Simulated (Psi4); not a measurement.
# Run report: Cu₂, single-point calculation

System: Cu₂, SMILES [Cu][Cu].
Method: r2SCAN/cc-pVTZ, RKS (Psi4 1.11).

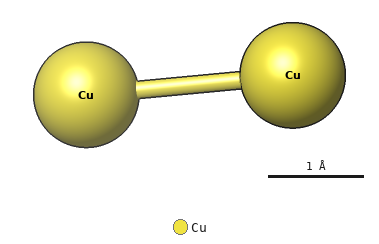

The structure (ball-and-stick view, seen at a tilt). Sticks mark near contacts.

**Input file (run.py)**
```python
import psi4

psi4.set_memory(1600000000)
psi4.set_num_threads(1)
psi4.set_output_file('output.dat', False)

geom = psi4.geometry("""
Cu     0.000000     0.000000     0.000000
Cu     0.000000     0.000000     2.219700
symmetry c1
""")

options = {'basis': 'cc-pVTZ', 'scf_type': 'df', 'guess': 'gwh'}
psi4.set_options(options)

energy_value = psi4.energy("R2SCAN")
print(f'total energy {energy_value:.8f} hartree = {energy_value * 27.211386:.5f} eV')
```

Machine: 1 thread of Intel Xeon @ 2.50GHz (Skylake/Cascade Lake), 64 GiB of memory available, shared host.

Run as:
```bash
python run.py
```

**What the program printed**
```
Psi4 1.11 release

   => Loading Basis Set <=

    Name: CC-PVTZ
    Role: ORBITAL
    Keyword: BASIS

         ---------------------------------------------------------
                                   SCF
                              RKS Reference
                        1 Threads,   1525 MiB Core
         ---------------------------------------------------------

  ==> Geometry <==

    Molecular point group: c1
    Full point group: D_inf_h

    Geometry (in Angstrom), charge = 0, multiplicity = 1:

       Center              X                  Y                   Z               Mass
    ------------   -----------------  -----------------  -----------------  -----------------
         CU           0.000000000000     0.000000000000    -1.109850000000    62.929597720000
         CU           0.000000000000     0.000000000000     1.109850000000    62.929597720000

  Running in c1 symmetry.

  Rotational constants: A = ************  B =      0.10874  C =      0.10874 [cm^-1]
  Rotational constants: A = ************  B =   3259.89548  C =   3259.89548 [MHz]
  Nuclear repulsion =  200.494676836270656

  Charge       = 0
  Multiplicity = 1
  Electrons    = 58
  Nalpha       = 29
  Nbeta        = 29

  ==> Algorithm <==

  SCF Algorithm Type is DF.
  DIIS enabled.
  MOM disabled.
  Fractional occupation disabled.
  Guess Type is GWH.
  Energy threshold   = 1.00e-06
  Density threshold  = 1.00e-06
  Integral threshold = 1.00e-12

  ==> Primary Basis <==

  Basis Set: CC-PVTZ
    Blend: CC-PVTZ
    Number of shells: 40
    Number of basis functions: 136
    Number of Cartesian functions: 168
    Spherical Harmonics?: true
    Max angular momentum: 4

  ==> DFT Potential <==

   => LibXC <=

    Version 7.1.2

   => Composite Functional: R2SCAN <=

    r2SCAN Meta-GGA XC Functional  (0.1021/acs.jpclett.0c02405)

    Deriv               =              1
    GGA                 =           TRUE
    Meta                =           TRUE

    Exchange Hybrid     =          FALSE
    MP2 Hybrid          =          FALSE

   => Exchange Functionals <=

    1.0000   XC_MGGA_X_R2SCAN

   => Correlation Functionals <=

    1.0000   XC_MGGA_C_R2SCAN

   => LibXC Density Thresholds  <==

    XC_MGGA_C_R2SCAN:  1.00E-15
    XC_MGGA_X_R2SCAN:  1.00E-11

   => Molecular Quadrature <=

    Radial Scheme          =       TREUTLER
    Pruning Scheme         =           NONE
    Nuclear Scheme         =       TREUTLER

    Blocking Scheme        =         OCTREE
    BS radius alpha        =              1
    Pruning alpha          =              1
    Radial Points          =             75
    Spherical Points       =            302
    Total Points           =          42978
    Total Blocks           =            426
    Max Points             =            252
    Max Functions          =            136
    Weights Tolerance      =       1.00E-15

   => Loading Basis Set <=

    Name: (CC-PVTZ AUX)
    Role: JKFIT
    Keyword: DF_BASIS_SCF

  ==> Integral Setup <==

  DFHelper Memory: AOs need 0.079 GiB; user supplied 0.779 GiB.
  SCF_SUBTYPE=INCORE selected. In-core MEM_DF algorithm will be used.
  Using in-core AOs.

  ==> MemDFJK: Density-Fitted J/K Matrices <==

    J tasked:                   Yes
    K tasked:                    No
    wK tasked:                   No
    Memory [MiB]:               798
    Algorithm:                 Core
    Schwarz Cutoff:           1E-12
    Mask sparsity (%):       1.7842
    Fitting Condition:        1E-10

   => Auxiliary Basis Set <=

  Basis Set: (CC-PVTZ AUX)
    Blend: DEF2-UNIVERSAL-JKFIT
    Number of shells: 116
    Number of basis functions: 528
    Number of Cartesian functions: 754
    Spherical Harmonics?: true
    Max angular momentum: 6

  Cached 100.0% of DFT collocation blocks in 0.338 [GiB].

  Minimum eigenvalue in the overlap matrix is 2.7969170717E-04.
  Reciprocal condition number of the overlap matrix is 4.9705835632E-05.
    Using symmetric orthogonalization.

  ==> Pre-Iterations <==

  SCF Guess: Generalized Wolfsberg-Helmholtz applied to core Hamiltonian.

   -------------------------------------------------------
    Irrep   Nso     Nmo     Nalpha   Nbeta   Ndocc  Nsocc
   -------------------------------------------------------
     A        136     136      29      29      29       0
   -------------------------------------------------------
    Total     136     136      29      29      29       0
   -------------------------------------------------------

  ==> Iterations <==

                           Total Energy        Delta E     RMS |[F,P]|

   @DF-RKS iter   1: -3209.35424411728991   -3.20935e+03   1.27475e-01 ADIIS
   @DF-RKS iter   2: -3184.16598280178050    2.51883e+01   1.21467e-01 ADIIS
   @DF-RKS iter   3: -3274.82475721067613   -9.06588e+01   4.13126e-02 DIIS/ADIIS
   @DF-RKS iter   4: -3280.30894403540287   -5.48419e+00   1.96690e-02 DIIS/ADIIS
   @DF-RKS iter   5: -3279.32771600534988    9.81228e-01   1.86415e-02 DIIS/ADIIS
   @DF-RKS iter   6: -3280.90813386565833   -1.58042e+00   5.79459e-03 DIIS/ADIIS
   @DF-RKS iter   7: -3281.08331529569432   -1.75181e-01   1.28265e-03 DIIS/ADIIS
   @DF-RKS iter   8: -3281.08908165719640   -5.76636e-03   6.74664e-05 DIIS
   @DF-RKS iter   9: -3281.08906417362277    1.74836e-05   1.49244e-04 DIIS/ADIIS
   @DF-RKS iter  10: -3281.08913777631369   -7.36027e-05   2.54435e-05 DIIS
   @DF-RKS iter  11: -3281.08913980528951   -2.02898e-06   3.66295e-06 DIIS
   @DF-RKS iter  12: -3281.08913985038180   -4.50923e-08   8.92145e-07 DIIS
  Energy and wave function converged.

  ==> Post-Iterations <==

   Electrons on quadrature grid:
      Ntotal   =   57.9999900958 ; deviation = -9.904e-06

    Orbital Energies [Eh]
    ---------------------

    Doubly Occupied:

       1A   -322.430218     2A   -322.430217     3A    -38.595416
       4A    -38.595411     5A    -33.773162     6A    -33.773161
       7A    -33.772012     8A    -33.772012     9A    -33.772012
      10A    -33.772012    11A     -4.211695    12A     -4.211015
      13A     -2.696674    14A     -2.691412    15A     -2.689032
      16A     -2.689032    17A     -2.688512    18A     -2.688512
      19A     -0.232618    20A     -0.208363    21A     -0.208363
      22A     -0.188616    23A     -0.188605    24A     -0.185285
      25A     -0.180167    26A     -0.180155    27A     -0.173100
      28A     -0.173100    29A     -0.171414

    Virtual:

      30A     -0.097005    31A     -0.029634    32A     -0.029634
      33A     -0.002528    34A      0.051074    35A      0.051074
      36A      0.090156    37A      0.101820    38A      0.134669
      39A      0.174137    40A      0.178372    41A      0.178372
      42A      0.238227    43A      0.238227    44A      0.394248
      45A      0.394249    46A      0.395936    47A      0.444125
      48A      0.444125    49A      0.513707    50A      0.513707
      51A      0.516323    52A      0.592819    53A      0.655700
      54A      0.676131    55A      0.676131    56A      0.932606
      57A      0.953670    58A      0.953670    59A      0.995642
      60A      0.995642    61A      1.003290    62A      1.122421
      63A      1.967051    64A      2.043203    65A      2.043242
      66A      2.050339    67A      2.050339    68A      2.091193
      69A      2.091231    70A      2.178978    71A      2.178978
      72A      2.468243    73A      3.577992    74A      3.601349
      75A      3.601349    76A      3.624559    77A      3.624569
      78A      3.626913    79A      3.630591    80A      3.630591
      81A      3.630922    82A      3.630922    83A      3.631532
      84A      3.631542    85A      3.678028    86A      3.678028
      87A      3.691715    88A      3.882741    89A      4.223806
      90A      4.223806    91A      4.303162    92A      4.303162
      93A      4.308768    94A      4.704564    95A      7.805961
      96A      7.822523    97A      7.822523    98A      7.843798
      99A      7.843879   100A      7.896084   101A      7.896168
     102A      8.027033   103A      8.027033   104A      8.473907
     105A     13.672066   106A     13.672066   107A     13.678838
     108A     13.679079   109A     13.681540   110A     13.681780
     111A     13.682180   112A     13.682180   113A     13.682296
     114A     13.682296   115A     13.687870   116A     13.701733
     117A     13.701733   118A     13.780022   119A     13.992609
     120A     13.992609   121A     13.992698   122A     13.992698
     123A     13.993692   124A     13.993700   125A     13.993899
     126A     13.995022   127A     13.995030   128A     13.995123
     129A     13.996865   130A     13.996865   131A     13.996866
     132A     13.996866   133A     13.999745   134A     13.999746
     135A     13.999969   136A     13.999969

    Final Occupation by Irrep:
              A
    DOCC [    29 ]
    NA   [    29 ]
    NB   [    29 ]

  @DF-RKS Final Energy: -3281.08913985038180

   => Energetics <=

    Nuclear Repulsion Energy =            200.4946768362706564
    One-Electron Energy =               -4977.2093123451713836
    Two-Electron Energy =                1630.0036946514953797
    DFT Exchange-Correlation Energy =    -134.3781989929767917
    Empirical Dispersion Energy =           0.0000000000000000
    VV10 Nonlocal Energy =                  0.0000000000000000
    Total Energy =                      -3281.0891398503817982

Computation Completed

Properties will be evaluated at   0.000000,   0.000000,   0.000000 [a0]

Properties computed using the SCF density matrix

 Multipole Moments:

 ------------------------------------------------------------------------------------
     Multipole            Electronic (a.u.)      Nuclear  (a.u.)        Total (a.u.)
 ------------------------------------------------------------------------------------

 L = 1.  Multiply by 2.5417464519 to convert [e a0] to [Debye]
 Dipole X            :         -0.0000000            0.0000000           -0.0000000
 Dipole Y            :          0.0000000            0.0000000            0.0000000
 Dipole Z            :          0.0000032            0.0000000            0.0000032
 Magnitude           :                                                    0.0000032

 ------------------------------------------------------------------------------------

	total time  =         43 seconds =       0.72 minutes
```

**Standard output**
```
total energy -3281.08913985 hartree = -89282.98308 eV
```

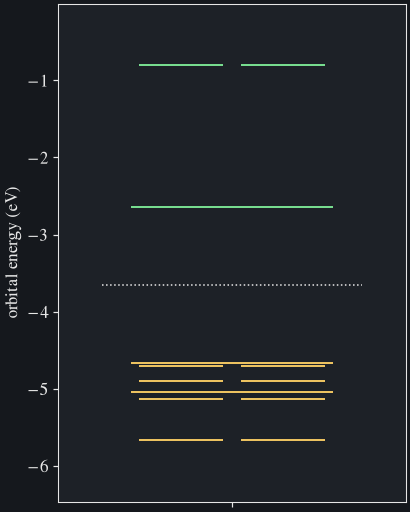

Orbital energies near the frontier; the dotted line parts filled from empty levels, and levels within 0.02 eV of each other stand side by side. Highest filled −4.66 eV, lowest empty −2.64 eV, 2.02 eV apart.

**Results in brief**

- outcome: converged
- total energy: −3281.089140 hartree
- basis functions: 136
- HOMO: −4.66 eV
- LUMO: −2.64 eV
- dipole moment: 0.00 D
- wall time: 45 s
- peak memory: 0.69 GiB
